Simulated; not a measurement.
**FGeH$_{5}$N$_{2}$O (SMILES [NH2][Ge]([NH2])([OH])[F]): density, localisation and related maps**

Input

```
crystal:
  periodic: [false, false, false]
  atoms:
    - {symbol: N, position_ang: [-1.533691, 0.559949, -0.239126]}
    - {symbol: Ge, position_ang: [0.200892, 0.164173, 0.070657]}
    - {symbol: N, position_ang: [0.314879, -1.531228, 0.645596]}
    - {symbol: O, position_ang: [1.382870, 0.281211, -1.233417]}
    - {symbol: F, position_ang: [0.688191, 1.411672, 1.188051]}
    - {symbol: H, position_ang: [-1.968346, 0.045895, -0.991271]}
    - {symbol: H, position_ang: [-1.740234, 1.544285, -0.322854]}
    - {symbol: H, position_ang: [-0.271659, -1.780420, 1.426591]}
    - {symbol: H, position_ang: [1.244649, -1.907042, 0.748550]}
    - {symbol: H, position_ang: [1.765549, 1.160204, -1.289676]}
basis:
  gaussian: {orbitals: def2-TZVPP}
hamiltonian: {xc: pbe0, dispersion: d4}
output: {orbitals: {seedname: orbitals}}
```

Run with:

```sh
dft run in.yaml --threads 4 --pin off --events-out ev --progress --plain --max-ram 10444MiB
```

Geometry: PBE0-D4/def2-TZVP.

Level of theory: RKS PBE0-D4/def2-TZVPP.

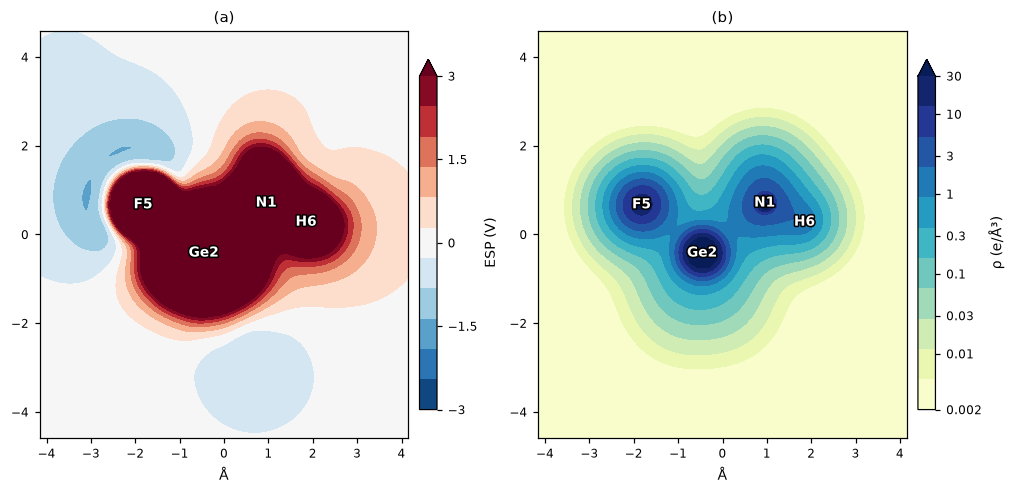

Figure 1. (a) molecular electrostatic potential; (b) total electron density on the plane of atoms N1, Ge2 and F5.

**Describe what can be read from this map.**

The section cuts through N, Ge, F and H sites.
Ge–F (1.74 Å): the density is about 0.96 e/Å³ at the midpoint.
Ge–N (1.81 Å): ρ at the midpoint is about 1 e/Å³.
N–H (1.01 Å): ρ at the midpoint is about 2.9 e/Å³.
In this plane, outside the dense part of the molecule, the potential is most negative (−1.4 V) near F5.

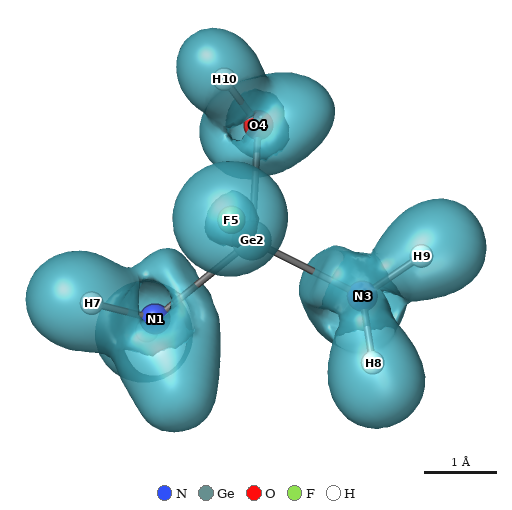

Figure 2. Isosurface of the ELF at 0.75 (cyan), seen at a tilt. Only the valence region is drawn (cores and ρ < 0.01 e/Å³ removed).

**Where are the electrons localised?**

The surface consists of one region wrapped around F (its valence shell), two joined regions spread over several atoms (H, N), in which their bonds and any lone pairs are merged and one joined region spread over several atoms (H, O), in which their bonds and any lone pairs are merged. Profiles from the grid: Ge–F (1.74 Å): the ELF peaks at about 0.80 in the valence shell of F, 0.5 Å from its nucleus, and is about 0.20 at the midpoint. Ge–O (1.76 Å): the ELF peaks at about 0.85 in the valence shell of O, 0.6 Å from its nucleus, and is about 0.35 at the midpoint.

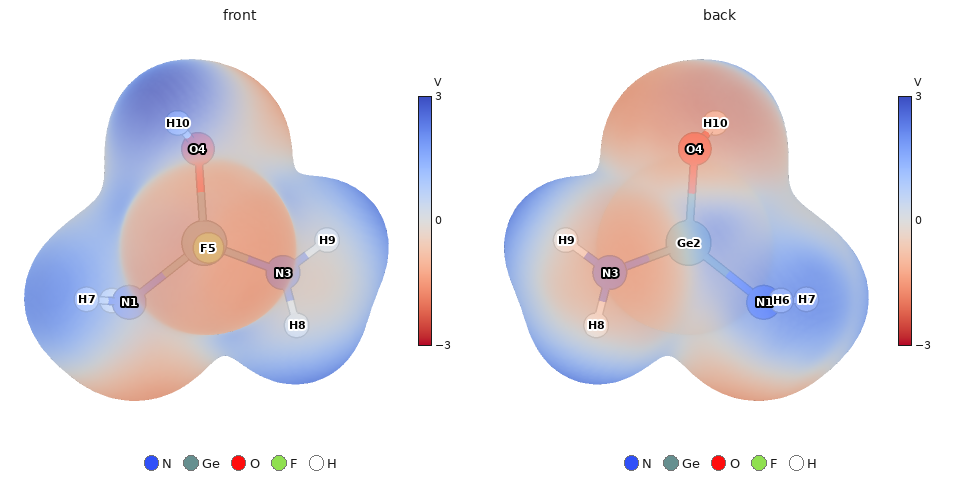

Figure 3. The electrostatic potential painted on the density surface at 0.002 e/bohr³, seen from the front and from behind; red is negative and blue positive.

**Describe the electrostatic potential map.**

The most negative region (about −1.4 V) lies over O4, the most positive (about +2.3 V) over H10. O4 is a likely acceptor of a hydrogen bond.

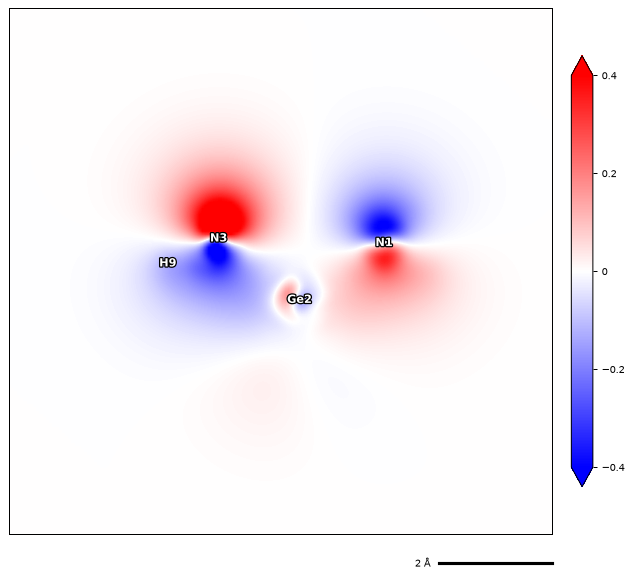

Figure 4. The HOMO−1 on the plane of atoms N1, Ge2 and N3 (values in Å⁻³ᐟ²; the overall sign is arbitrary).

**What is the character of this orbital?**

It lies mainly on N3 (about 55 %), N1 (about 15 %), Ge2 (about 10 %) and O4 (about 10 %); largely a combination of lone pairs on N3, N1 and O4. Its energy is −8.09 eV.

Time and hardware: the PBE0-D4/def2-TZVPP single point behind this (10 atoms in its input) needed 3.3 s of wall time on 4 threads of Intel Xeon Platinum 8488C. The host was shared with other jobs. The program was a development build.
